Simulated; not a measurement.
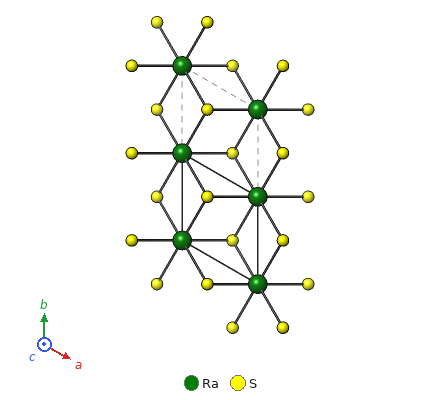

The structure, seen along [001]; the drawing may span several cells.

Structure (in its standard cell), the geometry relaxed at fixed volume with the program, DFT PBE, scalar-relativistic, plane waves, PAW; the starting structure was generated, so it need not be a known form of this composition:

Space group P6_3/mmc (No. 194). a = 4.570 Å, b = 4.570 Å, c = 8.045 Å, α = 90.00°, β = 90.00°, γ = 120.00°
```json
{"atom": "Ra", "site": "2a", "symmetry": "-3m.", "x": "0.0000", "y": "0.0000", "z": "0.0000"}
{"atom": "S", "site": "2c", "symmetry": "-6m2", "x": "0.3333", "y": "0.6667", "z": "0.2500"}
```

Question: What does the kinematic electron diffraction pattern along [001] look like at 120 kV (B = 0.8 Å²)?

Answer: The spots form a hexagonal net with both shortest vectors at d = 3.96 Å, 60.0° apart. They are 1 -1 0 and 1 0 0. The pattern has symmetry 6mm. No reflection of this zone is absent.

Strongest reflections with d > 1.22 Å, one of each family (|F|² from tabulated Gaussian fits of the electron scattering factors, times a small damping for the curvature of the Ewald sphere):

| hkl | d (Å) | I (strongest = 100) |
| --- | --- | --- |
| 2 -1 0 | 2.285 | 100 |
| 1 0 0 | 3.958 | 94 |
| 2 0 0 | 1.979 | 29 |
| 3 0 0 | 1.319 | 27 |
| 3 -1 0 | 1.496 | 16 |

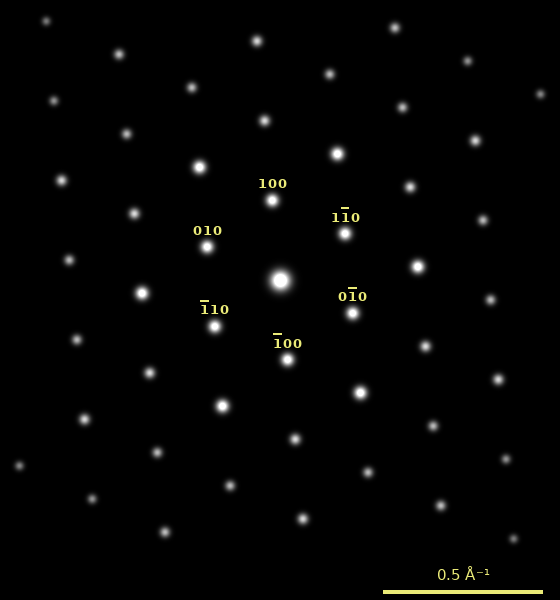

Calculated pattern, seen from the source side with [001] pointing towards the source.

The PBE fixed-volume relaxation behind this (4 atoms in its input) took 11 s on 2 threads of Arm Neoverse V1. Command: `dft run input.yaml --threads 2 --pin off --max-ram 3072MiB --backend cpu --events-out ev --progress --plain --runs-dir out`. The host was shared, so the time is rough. The program was a development build.
